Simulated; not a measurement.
# Generalised stacking fault on (110) of a KCl-RbCl solid solution (80 atoms): a short ab initio trajectory, part 2 of 3

Aim: follow generalised stacking fault on (110) of a KCl-RbCl solid solution (80 atoms) for a short time with forces from DFT, then look at structure and electrons in the last frame.

Kohn-Sham DFT, PBE, PAW (set soft_2), plane waves.

The cell: 13 Rb, 40 Cl and 27 K. The host structure and its lattice constant were typed by rule, without a check against the phase diagram.

So far. Step 2 (Dynamics started at 600 K): Over the second half of 96 fs the temperature averages 261 K, rising from about 183 to 337 K (means over the first and last quarter of that half). The conserved energy stays within 0.048 meV/atom, peak to peak. From first frame to last Cl has the largest mean square displacement, 0.067 Å² at the end; the farthest move is 0.54 Å. The mean temperature of 261 K lies well off the 600 K of the input, so the thermostat hasn't yet brought the run to equilibrium.

### Step 3. Distances and neighbours late in the run

The g(r) is a mean over the second half; what follows it is taken at the last frame.

Density 3.00 g/cm³, 24.80 Å³ an atom.

Mean of 14 frames. Pair distribution functions g(r), in bins of 0.2 Å:

```tsv
r (Å)	total	Cl-Cl	Cl-K	Cl-Rb	K-K	K-Rb	Rb-Rb
2.60	0.01	0.00	0.04	0.00	0.00	0.00	0.00
2.80	0.34	0.00	0.93	0.13	0.00	0.00	0.00
3.00	2.72	0.00	6.23	3.80	0.00	0.00	0.00
3.20	3.12	0.13	5.71	6.79	0.35	0.07	0.00
3.40	2.19	1.78	2.37	3.54	0.77	2.21	1.61
3.60	1.89	3.44	0.33	0.51	3.58	3.50	1.62
3.80	1.29	2.33	0.06	0.21	2.71	2.27	3.84
4.00	0.50	0.86	0.13	0.09	0.65	1.09	1.09
4.20	0.11	0.13	0.08	0.06	0.39	0.00	0.00
4.40	0.04	0.13	0.00	0.00	0.08	0.00	0.00
4.60	0.09	0.24	0.00	0.00	0.15	0.13	0.00
4.80	0.38	0.67	0.00	0.00	0.85	0.96	0.31
5.00	1.17	2.12	0.00	0.00	2.22	2.96	2.33
5.20	1.54	3.52	0.01	0.03	2.75	2.29	3.16
5.40	0.90	1.51	0.05	0.16	1.79	2.03	2.23
5.60	0.40	0.34	0.48	0.27	0.51	0.45	0.06
5.80	1.11	0.26	2.00	2.04	0.21	0.05	0.22
6.00	2.61	0.63	4.44	4.97	0.64	0.61	0.26
6.20	2.47	1.21	3.76	3.58	1.19	1.55	0.45
6.40	1.30	1.23	1.30	1.19	1.07	2.05	0.35
6.60	0.49	0.64	0.37	0.42	0.37	0.76	0.28
6.80	0.17	0.17	0.20	0.11	0.14	0.19	0.07
7.00	0.15	0.26	0.12	0.04	0.19	0.14	0.04
7.20	0.27	0.46	0.02	0.04	0.40	0.66	1.02
7.40	0.69	1.28	0.10	0.15	1.63	0.52	2.62
7.60	0.55	0.41	0.70	0.73	0.49	0.31	0.28
7.80	1.27	0.51	2.02	1.83	0.67	0.79	0.08
```

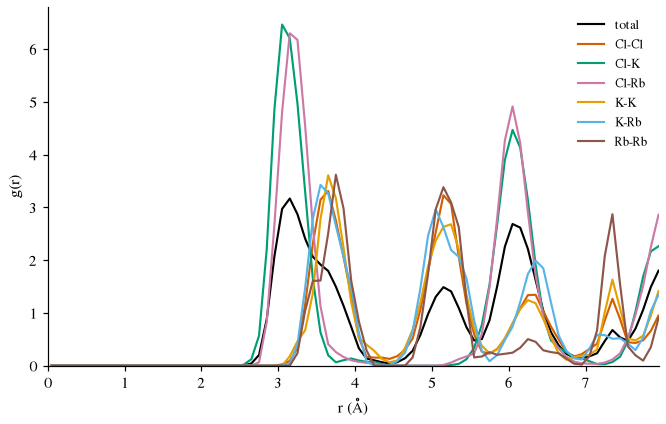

Pair distribution functions, lightly smoothed.

Bonds by pair of elements; cutoffs follow the first minimum of g(r), held within bounds set by covalent radii, and pairs that aren't listed don't count as bonded:

```tsv
pair A-B	cutoff (Å)	bonds	mean length (Å)	spread (Å)	shortest (Å)	B about A	A about B
Cl-K	3.77	210	3.15	0.16	2.77	5.25	7.78
Cl-Rb	4.08	104	3.25	0.198	2.86	2.6	8
```

How many atoms have how many bonded neighbours:

```tsv
element	mean	7	8
Cl	7.85	6	34
K	7.78	6	21
Rb	8	0	13
```

Bond angles, per cent of each kind in bins of 5°:

```tsv
angle (°)	Cl-K-Cl	K-Cl-Rb	K-Cl-K	Cl-Rb-Cl	Rb-Cl-Rb
55–60	0.1	0.2	0.0	0.3	0.0
60–65	3.4	4.5	2.4	5.8	6.9
65–70	16.5	17.9	11.9	14.3	18.6
70–75	14.7	13.5	18.6	15.9	20.6
75–80	6.6	4.7	8.2	4.4	0.0
80–85	1.4	0.6	2.2	2.2	1.0
85–90	0.1	0.0	0.4	0.0	0.0
90–95	0.4	0.6	0.0	0.5	1.0
95–100	2.7	1.9	1.1	1.7	2.9
100–105	7.4	9.4	6.3	8.2	12.7
105–110	13.3	13.6	13.0	13.5	9.8
110–115	11.3	10.5	15.6	12.6	16.7
115–120	5.5	3.5	5.8	4.4	2.0
120–125	1.8	1.4	1.5	1.4	1.0
125–130	0.4	0.2	0.2	0.5	1.0
130–135	0.0	0.0	0.4	0.0	0.0
135–140	0.0	0.0	0.0	0.0	0.0
140–145	0.0	0.0	0.0	0.0	0.0
145–150	0.0	0.0	0.0	0.0	0.0
150–155	0.0	0.0	0.0	0.0	0.0
155–160	0.1	0.4	0.0	0.3	0.0
160–165	0.7	1.0	1.3	1.1	1.0
165–170	3.5	3.7	2.2	3.0	2.0
170–175	7.0	5.9	6.3	5.5	2.0
175–180	2.9	6.6	2.8	4.4	1.0
```

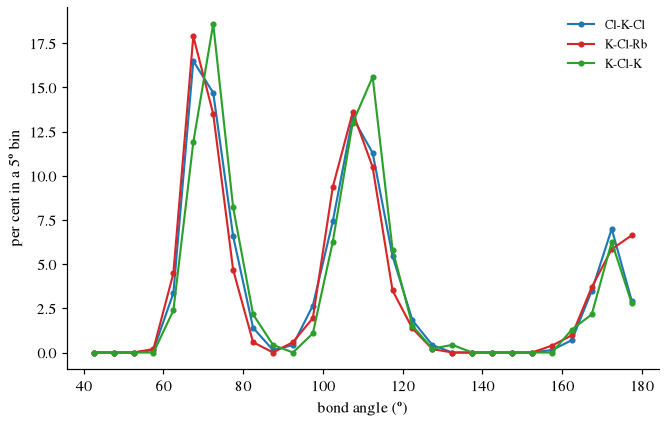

Distributions of the most common bond angles.

Bond angles (no mean is given where the spread exceeds 20°):

```tsv
angle	count	mean (°)	spread (°)
Cl-K-Cl	714	-	-
K-Cl-Rb	513	-	-
K-Cl-K	463	-	-
Cl-Rb-Cl	364	-	-
Rb-Cl-Rb	102	-	-
```

Bond length by coordination (bonds to H left out):

```tsv
element	coordination	atoms	mean bond length (Å)
Cl	7	6	3.17
Cl	8	34	3.18
K	7	6	3.15
K	8	21	3.15
```

For some of the pairs, g(r) has its first main peak near 3.62 Å (Cl-Cl), 3.07 Å (Cl-K), 3.18 Å (Cl-Rb), 3.67 Å (K-K) and 3.54 Å (K-Rb). By these cutoffs 85 % of Cl atoms have 8, 78 % of K atoms have 8 and all Rb atoms have 8 bonded neighbours.

### Step 4. Single point at the last frame

The last frame is solved once more, with the analyses that the dynamics left out.

input.yaml

```yaml
crystal:
  lattice:
    - [7.3394, 0.0, 0.0]
    - [0.0, 10.37948, 0.0]
    - [2.75228, 0.0, 26.0487]
  atoms:
    - { symbol: Rb, position: [0.63361, 0.99786, 0.99017] }
    - { symbol: Cl, position: [0.22231, 0.00604, 0.10238] }
    - { symbol: K, position: [0.11076, 0.0021, 0.98201] }
    - { symbol: Cl, position: [0.74774, 0.96905, 0.10828] }
    [... 70 atom lines left out ...]
    - { symbol: K, position: [0.16816, 0.26517, 0.8875] }
    - { symbol: Cl, position: [0.37027, 0.26361, 0.98049] }
    - { symbol: K, position: [0.63092, 0.74593, 0.90079] }
    - { symbol: Cl, position: [0.85829, 0.73848, 0.99372] }
    - { symbol: Rb, position: [0.14941, 0.76228, 0.89551] }
    - { symbol: Cl, position: [0.35701, 0.7413, 0.99803] }
kpoints:
  mp_grid: { grid: [2, 1, 1] }
hamiltonian:
  xc: pbe
scf:
  occupations: { method: gaussian, width: 0.025 }
output:
  forces: true
  stress: true
  populations: true
  dos:
    method: { smearing: { sigma: 0.15 } }
    de: 0.1
    projected: { site_lists: { Cl: [Cl], K: [K], Rb: [Rb] } }
  eigenvalues: true
  write_density: true
  write_potential: true
  volumetric_format: npy
  elf: true
```

The run is started by

```
$ dft run input.yaml --threads 8 --pin off --max-ram 15872MiB --backend cpu --events-out ev --progress --plain --runs-dir out
```

Numbers of over 12 decimals in the logs are rounded to 6 here.

What it wrote:

```text
[...]
Crystal: 80 atoms, lattice volume = 1984.368 Å³
Basis set: ecut = 420 eV, 38797 PW (Γ), exchange–correlation on 100×144×360 points (8 copies of the dense FFT grid, shifted against one another)
Bands: 400, of which v1, the nominal top of the filled ones, is band 320 counted from 1 (319 counted from 0)
Symmetry: 1 space group operations
[...]
k-points: 2
[...]
SCF iter   1: F=—  HF=-127317.420547 eV  |F-HF|=—  |Δ(HF+E_count)|=         —  Δρ=5.20e-4  dr2=1.96e-2  ethr=1.77e-3  ⟨swp⟩=10.5  Hψ=4324  notcnv=0  defer=53
[...]
SCF iter   7: F=-127317.388446 eV  HF=-127317.388446 eV  |F-HF|=2.78e-9  |Δ(HF+E_count)|=   2.67e-8  Δρ=6.85e-7  dr2=8.88e-9  ethr=1.56e-11  ⟨swp⟩=19.0  Hψ=6531  notcnv=0
SCF 1 converged in 7 iterations: F = -127317.388446 eV  dr2 = 8.88e-9
[...]
SCF converged after 7 iterations
Free energy (F): -127317.388446 eV
[...]
Internal energy: -127317.388446 eV  (E = F + TS)
E sigma→0 (E₀):  -127317.388446 eV
Fermi energy:    6.500233 eV
[...]
--- Forces (eV/Å), atoms counted from 1 ---
  atom   1  Rb    -0.29005115     0.05595801     0.22926563
  atom   2  Cl     0.06813116    -0.11869095    -0.19585729
  atom   3  K      0.23102680    -0.04203847     0.54870103
  atom   4  Cl    -0.30863846     0.56476844    -0.36003102
  atom   5  K     -0.10359419    -0.20293020     0.06706497
  atom   6  Cl     0.19587156    -0.49799185    -0.51800316
  atom   7  K     -0.07349743     0.47165732     0.25237328
  atom   8  Cl    -0.22166112    -0.00301962    -0.45790240
  atom   9  K      0.04651687     0.18291879    -0.28115640
  atom  10  Cl     0.04214096    -0.66137216    -0.68941934
  atom  11  Rb     0.06894559     0.15373646    -0.24166999
  atom  12  Cl    -0.40696441    -0.25894814    -0.35400359
  atom  13  K      0.36097976    -0.25037650     0.11418683
  atom  14  Cl    -0.04999561     0.07422055    -0.77285165
[...]
atom  79  Rb    -0.01312404    -0.43132021    -0.02394486
  atom  80  Cl    -0.06128463     0.05590950     0.06703544
  max |Σ_I F_I| component: 3.20e-5 eV/Å
--- Stress (GPa, compression-positive) ---
        5.984823       0.247891       0.152399
        0.247891       5.771918       0.001378
        0.152399       0.001378       5.923176
  P = ⅓ Tr σ = 5.8933 GPa (58.933 kbar)
--- Band table (eV) ---
[...]
--- Löwdin populations: 80 sites ---
  site symbol       q [e]
     0     Rb      8.1915
     1     Cl      7.6996
     2      K      8.2471
[...]
79     Cl      7.7002
  spilling = 0.004537 (of n_electrons = 640.000000)
```

Run time: 43 s. Hardware: 8 threads of Arm Neoverse V2, shared host; peak memory 6.8 GiB.

Numbers from this run:

| Item | Value |
| --- | --- |
| free energy | -127317.3884 eV |
| free energy per atom | -1591.4674 eV/atom |
| SCF cycles | 7 |
| pressure | 5.893 GPa |
| r.m.s. force component | 0.3155 eV/Å |
| longest force | 1.049 eV/Å |
| Fermi energy | 6.5 eV |
| gap (highest filled to lowest empty level) | 5.063 eV |
| spilling of the projection | 0.004537 |

Neighbours are counted within 3.77 Å (Cl-K), 4.08 Å (Cl-Rb), the cutoffs taken from the dynamics.

Length of the force by element and coordination:

```tsv
element	coordination	atoms	mean length of the force (eV/Å)	spread	least	most
Cl	all	40	0.487	0.237	0.107	0.956
Cl	7	6	0.556	0.256	0.107	0.856
Cl	8	34	0.475	0.231	0.147	0.956
K	all	27	0.438	0.209	0.0905	0.915
K	7	6	0.438	0.175	0.237	0.677
K	8	21	0.438	0.218	0.0905	0.915
Rb	all	13	0.624	0.238	0.295	1.05
```

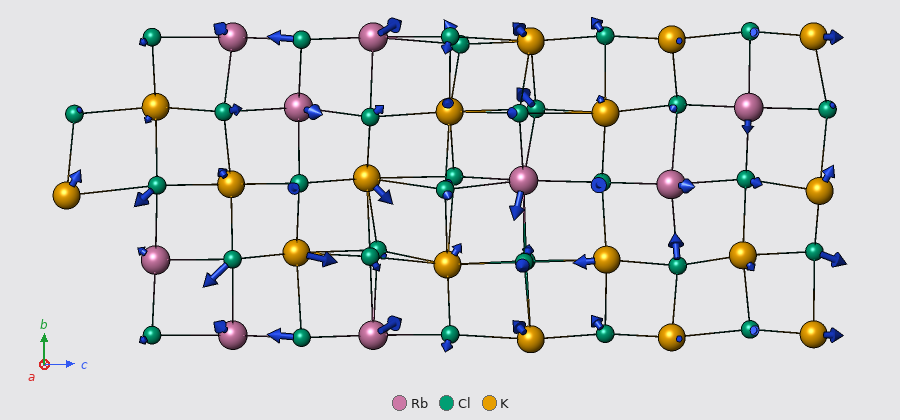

Forces as arrows; the longest in the cell is 1.05 eV/Å. Drawn is a slice 4 Å thick, seen along the normal of the bc plane.

Löwdin charges by element and coordination (they lack the spilled electrons, 0.036 e an atom on average):

```tsv
element	coordination	atoms	mean charge (e)	spread	least	most
Cl	all	40	-0.699	0.0013	-0.702	-0.695
Cl	7	6	-0.701	6.0e-4	-0.702	-0.7
Cl	8	34	-0.699	0.0011	-0.701	-0.695
K	all	27	0.756	0.0058	0.745	0.766
K	7	6	0.761	0.0041	0.753	0.766
K	8	21	0.754	0.0054	0.745	0.764
Rb	all	13	0.804	0.0067	0.788	0.813
```

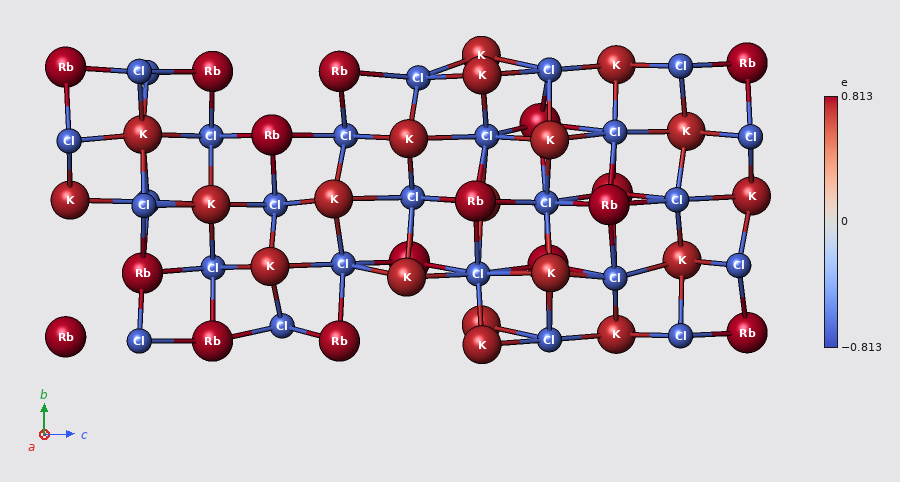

Atoms coloured by Löwdin charge. Drawn is a slice 4 Å thick, seen along the normal of the bc plane. Bonds to atoms that aren't drawn are left out.

States in the cell by windows of 1 eV, zero at the Fermi level; the larger projections on atomic orbitals stand beside the total:

```tsv
from (eV)	to (eV)	total	Cl p	Cl s	Rb p	K p
-18	-17	0.0	0.0	0.0	0.0	0.0
-17	-16	9.0	0.0	7.0	0.1	1.0
-16	-15	68.4	0.2	57.0	0.7	6.3
-15	-14	82.5	0.7	5.5	0.2	76.0
-14	-13	82.2	0.6	4.9	0.2	76.4
-13	-12	3.0	0.1	0.1	2.8	0.0
-12	-11	64.8	1.1	0.9	62.2	0.3
-11	-10	10.2	0.2	0.2	9.7	0.0
-10	-6	0.0	0.0	0.0	0.0	0.0
-6	-5	2.8	2.4	0.0	0.0	0.0
-5	-4	91.2	85.2	0.2	0.7	0.8
-4	-3	120.1	115.8	0.2	0.8	0.6
-3	-2	25.9	25.4	0.0	0.1	0.1
-2	2	0.0	0.0	0.0	0.0	0.0
2	3	1.2	0.0	0.2	0.0	0.0
3	4	22.3	0.5	0.7	0.0	0.0
4	5	71.3	1.6	1.4	0.1	0.1
```

The stored curve holds about 560 of the 640 electrons; the rest, give or take the few that broadening carries across the Fermi level, lie in deeper levels below its range.

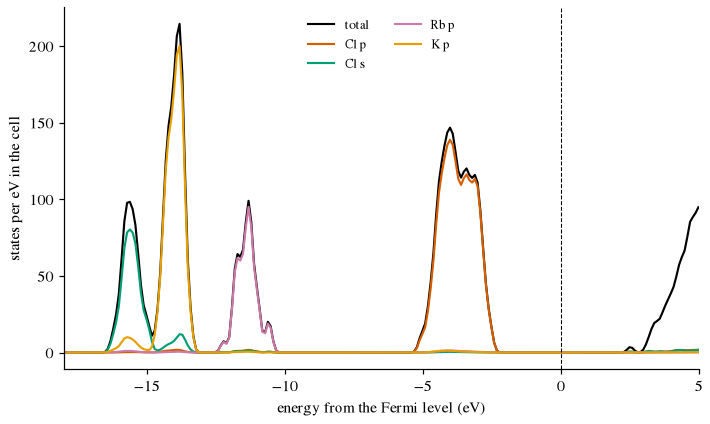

Total and projected density of states, with the broadening of the input.

The levels nearest the highest filled one (over half full), pooled over k-points and spins:

```tsv
level less the highest filled one (eV)	occupation
-0.148	2
-0.115	2
-0.0809	2
-0.0135	2
-0.0066	2
0	2
5.06	0
5.67	0
5.78	0
5.85	0
5.91	0
5.92	0
```

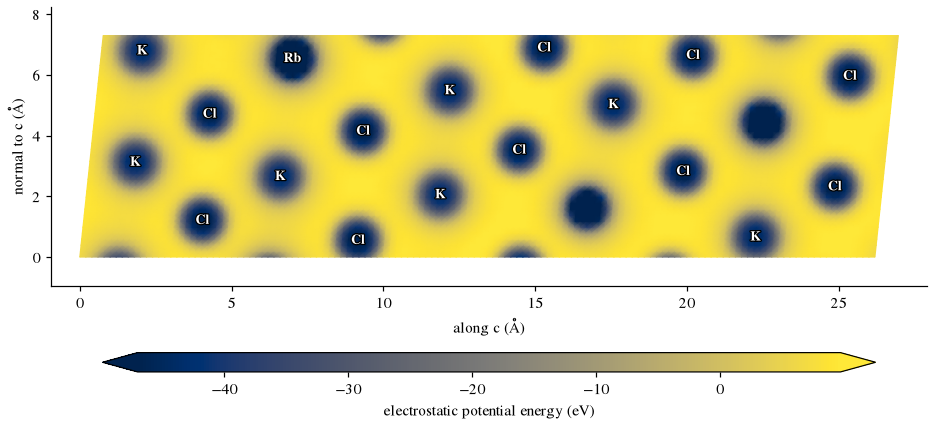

Electrostatic potential energy in the ca plane at fractional y = 0.740, with atoms of K and Cl and Rb within 0.2 Å of it. With pseudopotentials it is smooth inside the atoms' cores, unlike the true potential. The map starts off the cell's origin, so that atoms lie inside it.

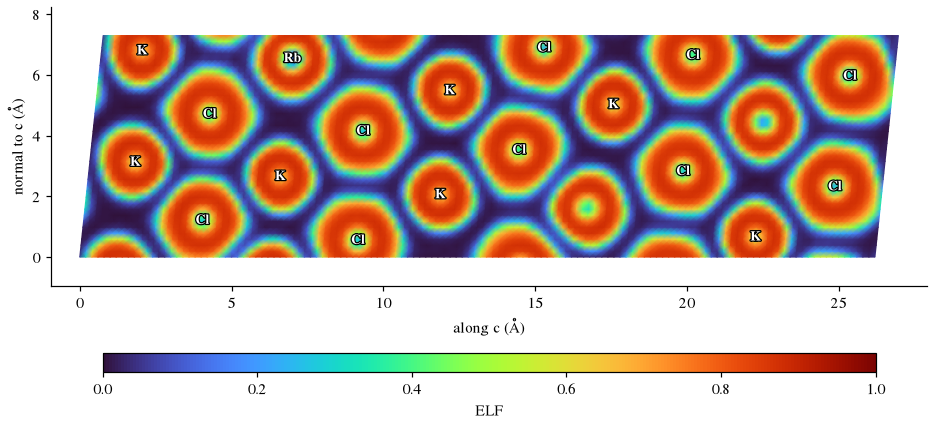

ELF in the ca plane at fractional y = 0.740, with atoms of K and Cl and Rb within 0.2 Å of it. It is the smooth field of the valence electrons, not physical close to the nuclei. The map starts off the cell's origin, so that atoms lie inside it.

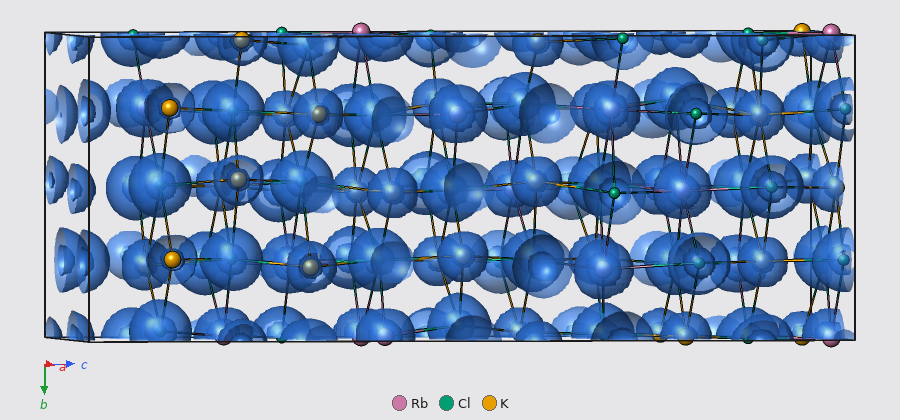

Surface of ELF = 0.81.

Mean Löwdin charges: Cl -0.70, K +0.76, Rb +0.80 e (they miss 0.45 % of the electrons, so they add up to more than the cell's charge).

(Continued in part 3 of 3.)

[Logs are printed without paths, hosts, clocks, repeated set-up lines and the standing remarks that a program may print on its own settings, such as how far it seeks lower states.]

[Hosts, paths, dates, database ids (printed as entryN), source tags and the programs' standing remarks are cut or masked in the printed files.]
